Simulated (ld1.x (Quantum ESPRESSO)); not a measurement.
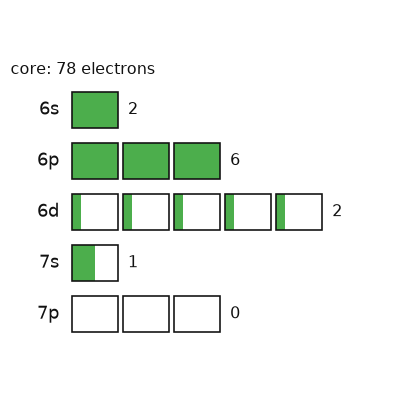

**Figure 1.** The valence shells of the reference configuration: a box for each of the 2l + 1 orbitals, shaded by the share of the shell that is filled, with the electron count at the right.

# Ac: pseudopotential generation

- system: actinium (Ac, Z = 89), core [Xe] 4f14 5d10, reference valence 6s2 6p6 6d2 7s1 7p0, valence charge 11.
- method: PAW potential, revPBE, scalar-relativistic, made with ld1.x (Quantum ESPRESSO) 7.5

## The input
```
 &input
   title='Ac', zed=89., rel=1, dft='REVPBE', iswitch=3,
   config='[Rn] 5f-2 6d2 7s1 7p0',
   nld=4, rlderiv=5.00, eminld=-5.0, emaxld=5.0, deld=0.02
 /
 &inputp
   pseudotype=3, lpaw=.true., tm=.true., lloc=-1, rcloc=2.40,
   nlcc=.true., rcore=1.70,
   which_augfun='PSQ', rmatch_augfun_nc=.true.,
   file_pseudopw='Ac.UPF', file_wfcaegen='ae.wfc', file_wfcncgen='nc.wfc', file_beta='beta', file_chi='chi', file_wfcusgen='us.wfc'
 /
8
6S  1  0   2.00   0.00  2.15  2.50  0.0
7S  2  0   1.00   0.00  2.15  2.50  0.0
6P  2  1   6.00   0.00  2.80  3.50  0.0
7P  3  1   0.00   0.00  2.80  3.50  0.0
6D  3  2   2.00   0.00  3.55  4.60  0.0
6D  3  2   0.00   0.30  3.55  4.60  0.0
5F  4  3  -2.00   0.40  3.70  4.45  0.0
5F  4  3  -2.00   1.15  3.70  4.45  0.0
 &test
   configts(1)='6s2 6p6 6d2 7s1 7p0'
 /
```

Command:
```bash
ld1.x < Ac.in > Ac.out
```

## Output
```
     Program LD1 v.7.5
     --------------------------- All-electron run ----------------------------

     Ac
     scalar relativistic calculation

     atomic number is 89.00
     dft =REVPBE   lsd =0 sic =0 latt =0  beta=0.20 tr2=1.0E-14
     Exchange-correlation= REVPBE
                           (   1   4   4   4   0   0   0)
     mesh =1289 r(mesh) = 100.62127 a.u. xmin = -7.00 dx = 0.01250
     1 Ry =  13.60569312 eV, c = 137.03599908

     n l     nl                  e(Ry)          e(Ha)          e(eV)
     1 0     1S 1( 2.00)     -7873.6286     -3936.8143   -107126.1742
     2 0     2S 1( 2.00)     -1453.4735      -726.7367    -19775.5138
     2 1     2P 1( 6.00)     -1219.8387      -609.9193    -16596.7510
     3 0     3S 1( 2.00)      -362.4053      -181.2026     -4930.7752
     3 1     3P 1( 6.00)      -297.0096      -148.5048     -4041.0221
     4 0     4S 1( 2.00)       -90.0085       -45.0043     -1224.6284
     4 1     4P 1( 6.00)       -68.6308       -34.3154      -933.7700
     3 2     3D 1(10.00)      -237.5564      -118.7782     -3232.1196
     5 0     5S 1( 2.00)       -19.2522        -9.6261      -261.9394
     5 1     5P 1( 6.00)       -12.8108        -6.4054      -174.2994
     4 2     4D 1(10.00)       -46.1874       -23.0937      -628.4118
     6 0     6S 1( 2.00)        -2.9199        -1.4599       -39.7267
     5 2     5D 1(10.00)        -5.8272        -2.9136       -79.2836
     4 3     4F 1(14.00)       -22.0424       -11.0212      -299.9019
     6 1     6P 1( 6.00)        -1.4242        -0.7121       -19.3767
     6 2     6D 1( 2.00)        -0.1321        -0.0660        -1.7971
     7 0     7S 1( 1.00)        -0.2630        -0.1315        -3.5787
     7 1     7P 1( 0.00)        -0.0759        -0.0379        -1.0321

     final scf error:  2.9E-15 reached in  27 iterations

     Etot =  -51408.607828 Ry,  -25704.303914 Ha, -699449.741994 eV

     Ekin =   59737.400110 Ry,   29868.700055 Ha,  812768.733863 eV
     Encl = -129531.697440 Ry,  -64765.848720 Ha,-1762368.525068 eV
     Eh   =   19276.344406 Ry,    9638.172203 Ha,  262268.026528 eV
     Exc  =    -890.654905 Ry,    -445.327453 Ha,  -12117.977317 eV

     normalization and overlap integrals

     s(1S/1S) =  1.000000  <r> =   0.0143  <r2> =    0.0003  r(max) =   0.0086
     s(2S/2S) =  1.000000  <r> =   0.0602  <r2> =    0.0043  r(max) =   0.0510
     s(2P/2P) =  1.000000  <r> =   0.0556  <r2> =    0.0038  r(max) =   0.0428
     s(3S/3S) =  1.000000  <r> =   0.1552  <r2> =    0.0276  r(max) =   0.1439
     s(3P/3P) =  1.000000  <r> =   0.1588  <r2> =    0.0293  r(max) =   0.1457
     s(4S/4S) =  1.000000  <r> =   0.3376  <r2> =    0.1285  r(max) =   0.3203
     s(4P/4P) =  1.000000  <r> =   0.3625  <r2> =    0.1492  r(max) =   0.3409
     s(3D/3D) =  1.000000  <r> =   0.1442  <r2> =    0.0243  r(max) =   0.1193
     s(5S/5S) =  1.000000  <r> =   0.7140  <r2> =    0.5696  r(max) =   0.6780
     s(5P/5P) =  1.000000  <r> =   0.8047  <r2> =    0.7265  r(max) =   0.7493
     s(4D/4D) =  1.000000  <r> =   0.3773  <r2> =    0.1639  r(max) =   0.3452
     s(6S/6S) =  1.000000  <r> =   1.6026  <r2> =    2.8696  r(max) =   1.4716
     s(5D/5D) =  1.000000  <r> =   0.9605  <r2> =    1.0491  r(max) =   0.8597
     s(4F/4F) =  1.000000  <r> =   0.3787  <r2> =    0.1688  r(max) =   0.3009
     s(6P/6P) =  1.000000  <r> =   1.9837  <r2> =    4.4335  r(max) =   1.7531
     s(6D/6D) =  1.000000  <r> =   3.7191  <r2> =   16.7859  r(max) =   2.6815
     s(7S/7S) =  1.000000  <r> =   4.4484  <r2> =   22.4249  r(max) =   3.8052
     s(7P/7P) =  1.000000  <r> =   6.8173  <r2> =   53.6485  r(max) =   5.4677

     ------------------------ End of All-electron run ------------------------

     --------------------- Generating PAW atomic setup --------------------

      Generating local potential from pseudized AE potential:
      Matching radius rcloc =   2.4000

      Local pseudo, rcloc= 2.426 Estimated cut-off energy=     4.29 Ry

      Computing core charge for nlcc:

       r > 1.71 : true rho core
       r < 1.71 : rho core = a sin(br)/r    a=   2.37  b=   1.64

      Integrated core pseudo-charge :   2.93
      Wfc-us  6S rcutus= 2.488  Estimated cut-off energy=     8.95 Ry
      Wfc-us  7S rcutus= 2.488  Estimated cut-off energy=    17.81 Ry
      Wfc-us  6P rcutus= 3.530  Estimated cut-off energy=     7.06 Ry
      Wfc-us  7P rcutus= 3.530  Estimated cut-off energy=    13.16 Ry
      Wfc-us  6D rcutus= 4.648  Estimated cut-off energy=     5.39 Ry
      Wfc-us  6D rcutus= 4.648  Estimated cut-off energy=     9.54 Ry
      Wfc-us  5F rcutus= 4.421  Estimated cut-off energy=     7.22 Ry
           3        1290        1289   100.62126633126432

 %%%%%%%%%%%%%%%%%%%%%%%%%%%%%%%%%%%%%%%%%%%%%%%%%%%%%%%%%%%%%%%%%%%%%%%%%%%%%%
     Error in routine compute_chi (1):
     n is too large
 %%%%%%%%%%%%%%%%%%%%%%%%%%%%%%%%%%%%%%%%%%%%%%%%%%%%%%%%%%%%%%%%%%%%%%%%%%%%%%

     stopping ...
```

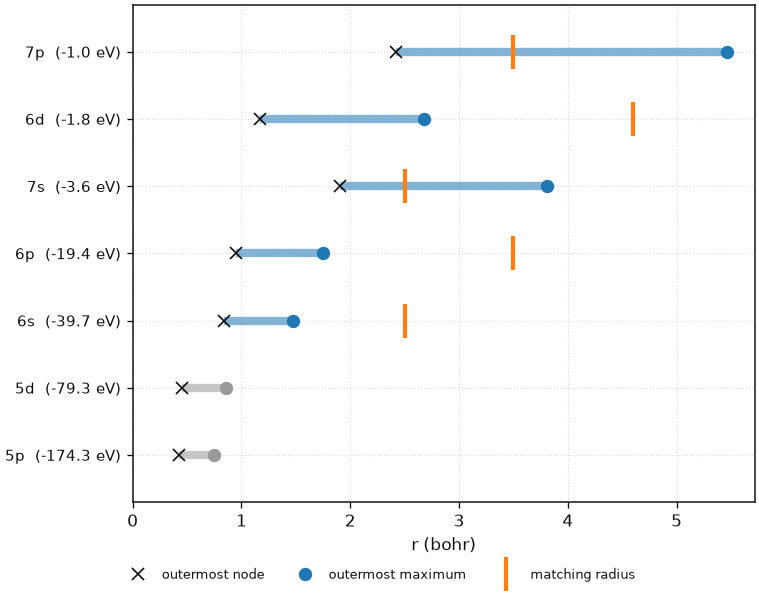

**Figure 2.** Outer shells of the all-electron reference atom: each bar runs from the outermost node (or the nucleus) to the outermost maximum of u(r); the tick is the radius chosen for the pseudo-wave. Shells without a tick have no pseudo-wave of their own. Levels, nodes and maxima are from ld1.x, scalar-relativistic.

- Radii against the shells: 6s: 2.50 bohr, outside the maximum; 6p: 3.50 bohr, outside the maximum; 7s: 2.50 bohr, between node and maximum; 6d: 4.60 bohr, outside the maximum; 7p: 3.50 bohr, between node and maximum.

## What the run reported

```
quantity                      value
 outcome        ended with an error
hardware  1 CPU thread, shared host
```

## What went wrong

The generator stopped with the message “compute_chi: n is too large”. In words: the routine that builds χ = (ε − T − V_loc)φ ran off the radial mesh.

Run time: the calculation behind this lasted 0.2 s of wall time on one thread (processor not recorded).
